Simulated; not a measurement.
## Frequency calculation of CH3ClFIn

- system: CH3ClFIn
- method: HF/STO-3G, RHF

The geometry was optimised with HF/STO-3G. Figures and captions count atoms from 1; the log counts them from 0 in places.

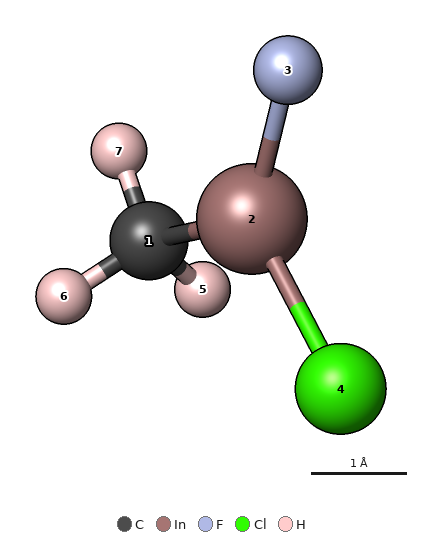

The structure (ball-and-stick view, seen at a tilt; atoms are numbered from 1 in the order of the input). Sticks mark near contacts.

Input
```yaml
crystal:
  periodic: [false, false, false]
  atoms:
    - {symbol: C, position_ang: [-0.373347, 0.890136, 0.400041]}
    - {symbol: In, position_ang: [0.492713, -0.807826, -0.373729]}
    - {symbol: F, position_ang: [2.297118, -1.170214, -0.625897]}
    - {symbol: Cl, position_ang: [-0.766388, -2.587492, -1.065206]}
    - {symbol: H, position_ang: [-1.100926, 1.320952, -0.275276]}
    - {symbol: H, position_ang: [-0.899515, 0.689811, 1.324403]}
    - {symbol: H, position_ang: [0.350245, 1.664832, 0.615564]}
basis:
  gaussian:
    orbitals: STO-3G
hamiltonian:
  xc: hf
phonons:
  temperatures: {t_min: 298.15, t_max: 298.15, t_step: 1}
```

Run as:
```bash
dft run run.yaml --threads 1 --pin off --max-ram 3480MiB --events-out events.jsonl --progress --plain --runs-dir runs
```

What the program printed
```
Functional definition: HF
  name "HF"
  exchange = exact_x
  correlation = 0
680 factors; integrals over basis functions are off by at most 1.6e-5 eV
mean field evaluation 1: about -170742.4199 eV, gradient 2.0e1 eV
mean field evaluation 2: about -170742.4859 eV, gradient 2.0e1 eV
mean field evaluation 4: about -170744.9810 eV, gradient 1.6e0 eV
mean field evaluation 8: about -170744.9974 eV, gradient 4.1e-4 eV
mean field -170744.99743883 eV, -6274.7629207608 hartree, gradient 1.2e-5 eV, S^2 0.000000; 0 other end points of the search recorded, 0 dependent functions left out
the calculation of the forces begins
reference -170744.99743883 eV, -6274.7629207608 hartree; 42, 42 occupied and 7, 7 virtual orbitals, 680 factors
these checks for a lower state are left out or cut short: stability, starts, cluster_reference, orbital_swaps, neighbouring_geometries, increment
680 factors; integrals over basis functions are off by at most 1.6e-5 eV
mean field evaluation 16: about -170744.9972 eV, gradient 4.7e-4 eV
mean field -170744.99722984 eV, -6274.7629130807 hartree, gradient 3.8e-6 eV, S^2 0.000000; 0 other end points of the search recorded, 0 dependent functions left out
[... from here on the field's lines of each further geometry are left out, up to the last ...]
the calculation of the forces begins
reference -170744.99741273 eV, -6274.7629198017 hartree; 42, 42 occupied and 7, 7 virtual orbitals, 680 factors
these checks for a lower state are left out or cut short: stability, starts, cluster_reference, orbital_swaps, neighbouring_geometries, increment
680 factors; integrals over basis functions are off by at most 1.6e-5 eV
mean field -170744.99741335 eV, -6274.7629198247 hartree, gradient 3.8e-6 eV, S^2 0.000000; 0 other end points of the search recorded, 0 dependent functions left out
the calculation of the forces begins
reference -170744.99741335 eV, -6274.7629198247 hartree; 42, 42 occupied and 7, 7 virtual orbitals, 680 factors
Total energy: -170744.99743883 eV, -6274.7629207608 hartree
Atom 0 at    -0.373347     0.890136     0.400041 Å, force     0.000070    -0.000483     0.001067 eV/Å
Atom 1 at     0.492713    -0.807826    -0.373729 Å, force     0.000193     0.000182    -0.000256 eV/Å
Atom 2 at     2.297118    -1.170214    -0.625897 Å, force    -0.000206     0.000083    -0.000061 eV/Å
Atom 3 at    -0.766388    -2.587492    -1.065206 Å, force    -0.000008    -0.000095    -0.000115 eV/Å
Atom 4 at    -1.100926     1.320952    -0.275276 Å, force     0.000031    -0.000248    -0.000500 eV/Å
Atom 5 at    -0.899515     0.689811     1.324403 Å, force    -0.000109     0.000657    -0.000025 eV/Å
Atom 6 at     0.350245     1.664832     0.615564 Å, force     0.000030    -0.000096    -0.000109 eV/Å
Dipole moment:     0.171326     0.620013     0.255671 e Å
Vibrations: 4.46 126.51 146.44 155.27 394.15 534.40 649.26 855.50 895.56 1623.11 1865.49 1866.78 3554.75 3727.28 3734.69 cm⁻¹, zero-point energy 1.248126 eV
```

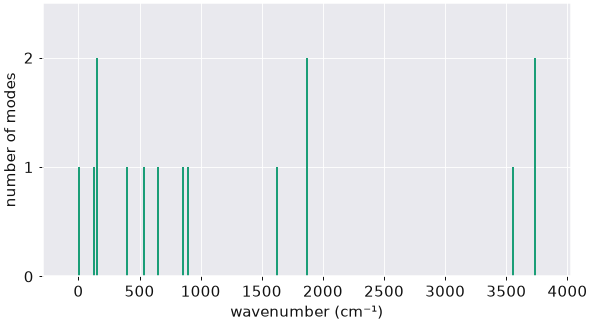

Harmonic vibrational wavenumbers from the force constants; neighbouring modes closer than 17 cm⁻¹ are counted in one stick. 15 modes from 4 to 3735 cm⁻¹, none imaginary.

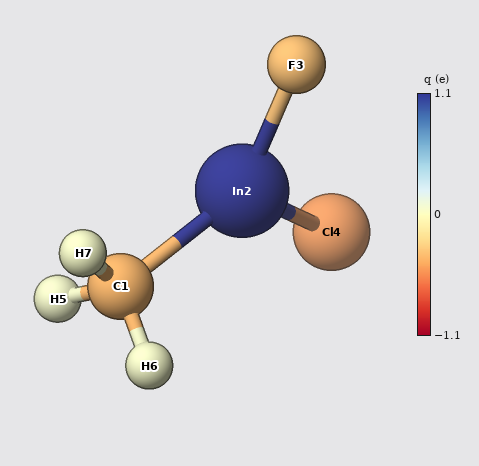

Mulliken charges, as the colour of each atom (ball-and-stick view, seen at a tilt; atoms are numbered from 1 in the order of the input; Mulliken charges depend strongly on the basis). By element: C −0.39, In +1.09, F −0.35, Cl −0.50 and H +0.05 e.

Results in brief

- outcome: converged
- total energy: −6274.762921 hartree
- basis functions: 49
- largest force: 0.001 eV/Å
- zero-point energy: 0.045868 hartree
- dipole moment: 3.32 D
- wavenumbers, lowest and highest: 4 and 3735 cm⁻¹
- hardware: 1 thread of Arm Neoverse V2, 24 GiB of memory available, shared host
- wall time: 46 s
- peak memory: 0.12 GiB
